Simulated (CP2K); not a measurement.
**PM3 run of GeNH4Cl (SMILES [NH2][GeH2][Cl])**

What is the energy change on altering one bond length of GeNH4Cl at PM3? 

Program for the calculation: CP2K 2026.2.

4 further runs of the same task are left out: 4 that didn't finish. Runs told in other sessions of the task aren't counted.

### Step 1. Starting point

The species is GeNH4Cl (7 atoms), meant as a singlet with charge 0. As SMILES, `[NH2][GeH2][Cl]`. Geometry: relaxed at PBE0-D4/def2-TZVP. This is one conformer, not always the lowest.

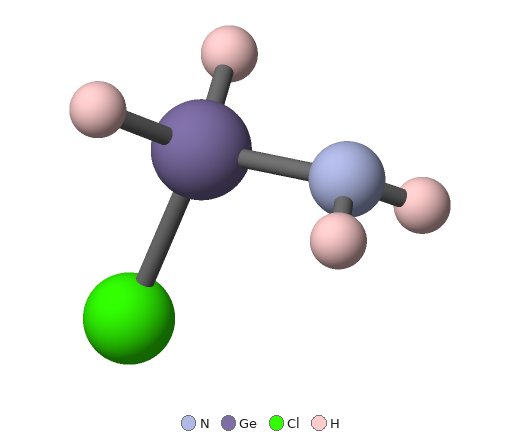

The structure, seen from a chosen angle (nitrogen light blue, germanium purple, chlorine green, hydrogen pink).

### Step 2. The energy at PM3

molecule.xyz

```xyz
7

N     -0.792900     0.515500    -0.722700
Ge     0.579900     0.003300     0.353200
Cl     0.394500    -2.054600     1.034500
H     -1.700900     0.526800    -0.279600
H     -0.858900     0.014700    -1.597700
H      0.559300     0.864900     1.617200
H      1.880200     0.061300    -0.450600
```

job.inp

```
&GLOBAL
    PROJECT job
    RUN_TYPE ENERGY
    PRINT_LEVEL MEDIUM
&END GLOBAL

&FORCE_EVAL
    METHOD QS
    &DFT
        &QS
            METHOD PM3
            EPS_DEFAULT 1.0E-10
            &SE
                &COULOMB
                    CUTOFF [angstrom] 50
                    RC_RANGE [angstrom] 0
                &END COULOMB
                &EXCHANGE
                    CUTOFF [angstrom] 50
                    RC_RANGE [angstrom] 0
                &END EXCHANGE
            &END SE
        &END QS
        &POISSON
            PERIODIC NONE
            POISSON_SOLVER ANALYTIC
        &END POISSON
        &SCF
            SCF_GUESS ATOMIC
            EPS_SCF 1.0E-06
            MAX_SCF 100
            ADDED_MOS 2
            &DIAGONALIZATION
                ALGORITHM STANDARD
            &END DIAGONALIZATION
            &MIXING
                METHOD DIRECT_P_MIXING
                ALPHA 0.4
            &END MIXING
        &END SCF
        &PRINT
            &MOMENTS
                PERIODIC F
                REFERENCE COM
                MAX_MOMENT 1
            &END MOMENTS
            &MO ON
                ENERGIES T
                OCCUPATION_NUMBERS T
                NDIGITS 6
                &EACH
                    QS_SCF 0
                &END EACH
                ADD_LAST NUMERIC
            &END MO
            &HIRSHFELD OFF
            &END HIRSHFELD
        &END PRINT
    &END DFT
    &SUBSYS
        &CELL
            ABC 15.6 14.9 15.2
            PERIODIC NONE
        &END CELL
        &TOPOLOGY
            COORD_FILE_NAME molecule.xyz
            COORD_FILE_FORMAT XYZ
            &CENTER_COORDINATES
            &END CENTER_COORDINATES
        &END TOPOLOGY
    &END SUBSYS
&END FORCE_EVAL
```

Started as:

```sh
$ OMP_NUM_THREADS=1 cp2k.psmp -i job.inp > job.out 2>&1
```

The program printed:

```text
CP2K| version string:                                       CP2K version 2026.2
[...]
 GLOBAL| Method name                                                        CP2K
[...]
 GLOBAL| Run type                                                         ENERGY
[...]
                             - Atoms:                                          7
[...]
                             - Spherical basis functions:                     16
[...]
 Number of electrons:                                                         20
[...]
     1 P_Mix/Diag. 0.40E+00    0.0     0.79661647       -19.6354839773 -1.96E+01
[...]
    20 DIIS/Diag.  0.40E-06    0.0     0.00000073       -23.1253379307 -7.57E-12
  *** SCF run converged in    20 steps ***
  Core-core repulsion energy [eV]:                            795.98093824967202
  Core Hamiltonian energy [eV]:                              -952.96805011296271
  Two-electron integral energy [eV]:                         -944.57067076555677
  Electronic energy [eV]:                                   -1425.25338549574121
  Total energy [eV]:                                         -629.27244724606908
  Atomic reference energy [eV]:                               628.19338931533025
  Heat of formation [kcal/mol]:                               -24.88366899672187
[...]
 SE_DIPOLE| Moment [Debye]          0.47998219      -1.79119172       1.00269917
 SE_DIPOLE| Derivative [a.u.]       0.00000000       0.00000000       0.00000000
 ENERGY| Total FORCE_EVAL ( QS ) energy [hartree]            -23.125337930744472
[...]
```

Wall time 0.26 s (1 thread of Arm Neoverse V1, shared host).

### Step 3. The distorted shape

molecule.xyz

```xyz
7

N     -1.443071     0.486499    -0.320787
Ge    -0.070271    -0.025701     0.755113
Cl    -0.255671    -2.083601     1.436413
H     -2.351071     0.497799     0.122313
H     -1.509071    -0.014301    -1.195787
H     -0.090871     0.835899     2.019113
H      1.880200     0.061300    -0.450600
```

qs.inp

```
&GLOBAL
  PROJECT qs
  RUN_TYPE ENERGY
  PRINT_LEVEL MEDIUM
&END GLOBAL

&FORCE_EVAL
  METHOD QUICKSTEP
  &DFT
    CHARGE 0
    MULTIPLICITY 1
    &QS
      METHOD PM3
      EPS_DEFAULT 1.0E-10
      &SE
        &COULOMB
          CUTOFF [angstrom] 50
          RC_RANGE [angstrom] 0
        &END COULOMB
        &EXCHANGE
          CUTOFF [angstrom] 50
          RC_RANGE [angstrom] 0
        &END EXCHANGE
      &END SE
    &END QS
    &POISSON
      PERIODIC NONE
      POISSON_SOLVER ANALYTIC
    &END POISSON
    &SCF
      SCF_GUESS ATOMIC
      EPS_SCF 1.0E-06
      MAX_SCF 100
      ADDED_MOS 2
      &DIAGONALIZATION
        ALGORITHM STANDARD
      &END DIAGONALIZATION
      &MIXING
        METHOD DIRECT_P_MIXING
        ALPHA 0.4
      &END MIXING
    &END SCF
    &PRINT
      &MOMENTS
        PERIODIC F
        REFERENCE COM
        MAX_MOMENT 1
      &END MOMENTS
      &MO ON
        ENERGIES T
        OCCUPATION_NUMBERS T
        NDIGITS 6
        &EACH
          QS_SCF 0
        &END EACH
        ADD_LAST NUMERIC
      &END MO
      &HIRSHFELD OFF
      &END HIRSHFELD
    &END PRINT
  &END DFT
  &SUBSYS
    &CELL
      ABC [angstrom] 16.2 14.9 15.2
      PERIODIC NONE
    &END CELL
    &TOPOLOGY
      COORD_FILE_NAME molecule.xyz
      COORD_FILE_FORMAT XYZ
      &CENTER_COORDINATES
      &END CENTER_COORDINATES
    &END TOPOLOGY
  &END SUBSYS
&END FORCE_EVAL
```

Started as:

```sh
$ OMP_NUM_THREADS=1 cp2k.psmp -i qs.inp > qs.out 2>&1
```

The program printed:

```text
CP2K| version string:                                       CP2K version 2026.2
[...]
 GLOBAL| Method name                                                        CP2K
[...]
 GLOBAL| Run type                                                         ENERGY
[...]
                             - Atoms:                                          7
[...]
                             - Spherical basis functions:                     16
[...]
 Number of electrons:                                                         20
[...]
     1 P_Mix/Diag. 0.40E+00    0.0     0.78582298       -19.6839826043 -1.97E+01
[...]
    23 DIIS/Diag.  0.21E-06    0.0     0.00000051       -23.0396678997 -3.00E-12
  *** SCF run converged in    23 steps ***
  Core-core repulsion energy [eV]:                            778.92705098527642
  Core Hamiltonian energy [eV]:                              -952.13233900824241
  Two-electron integral energy [eV]:                         -907.47191824523657
  Electronic energy [eV]:                                   -1405.86829813086069
  Total energy [eV]:                                         -626.94124714558427
  Atomic reference energy [eV]:                               628.19338931533025
  Heat of formation [kcal/mol]:                                28.87508668553172
[...]
 SE_DIPOLE| Moment [Debye]          0.08109452      -1.73350726       1.30646773
 SE_DIPOLE| Derivative [a.u.]       0.00000000       0.00000000       0.00000000
 ENERGY| Total FORCE_EVAL ( QS ) energy [hartree]            -23.039667899673152
[...]
```

Run time: 0.28 s. Hardware: 1 thread of Arm Neoverse V1, shared host.

### Step 4. What came out

Level: PM3.

```
                                                          quantity           value
                                         first shape: total energy    -23.12534 Eh
                                        first shape: dipole moment          2.11 D
                                          first shape: HOMO energy        -9.87 eV
                                          first shape: LUMO energy        -0.78 eV
                                        first shape: HOMO–LUMO gap         9.09 eV
                                    first shape: heat of formation  -24.9 kcal/mol
                                     distorted shape: total energy    -23.03967 Eh
                                    distorted shape: dipole moment          2.17 D
                                      distorted shape: HOMO energy        -9.75 eV
                                      distorted shape: LUMO energy        -1.40 eV
                                    distorted shape: HOMO–LUMO gap         8.35 eV
                                distorted shape: heat of formation   28.9 kcal/mol
energy change with the Ge2–H7 bond stretched from 1.530 to 2.295 Å        2.331 eV
```

**Reading.** One bond (distorted shape) is far stretched, which a spin-restricted single reference describes badly. With the Ge2–H7 bond stretched from 1.530 to 2.295 Å the energy rises by 2.33 eV (54 kcal/mol). The first shape isn't relaxed at this level, so the change isn't measured from a minimum. A restricted reference can't describe the breaking bond well at this length.
